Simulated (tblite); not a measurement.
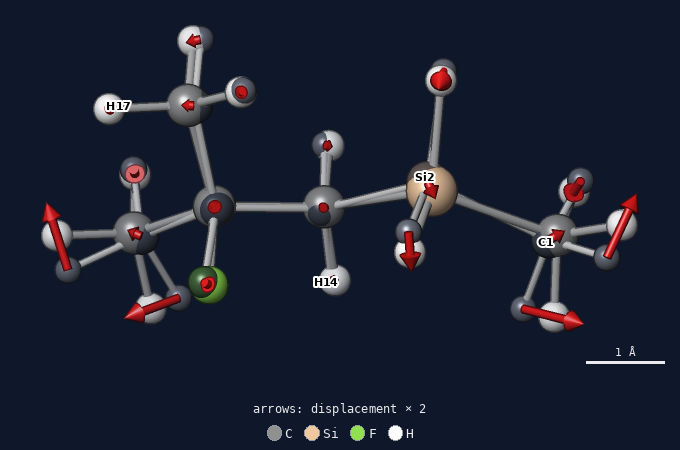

A relaxation of C₅H₁₃FSi. The starting structure is drawn faded, the final one solid; red arrows show the displacements, magnified 2 times. The two geometries are superimposed by the best rigid fit.

The picture is a ball-and-stick view, seen from a free direction.

Computed with GFN2-xTB geometry optimisation, gas phase (tblite 0.8.0). 

### Which element moves most?

Hydrogen: up to 0.52 Å, against 0.13 Å for fluorine.

### Describe the change and its energy.

After 82 geometry steps the energy has fallen by 46.1 kJ/mol. The largest move after the best rigid fit is that of an H atom, 0.52 Å. By element the largest moves are H 0.52 Å, F 0.13 Å, Si 0.12 Å, C 0.12 Å. Some distances before and after: C–Si 1.848 → 1.912 Å, C–H 1.133 → 1.088 Å, C–C 1.484 → 1.523 Å, C–F 1.379 → 1.402 Å. Bond angles that change, for instance: H–C–H 116.3° → 109.1°, Si–C–H 115.5° → 108.8°, H–C–H 113.5° → 107.6°. Groups turn about C–Si by about 25°, C–C by about 20°.

The GFN2-xTB geometry optimisation behind this (20 atoms in its input) took 0.6 s of wall time on one thread of Arm Neoverse V1, with a peak memory of 0.18 GiB. The host was shared with other jobs.
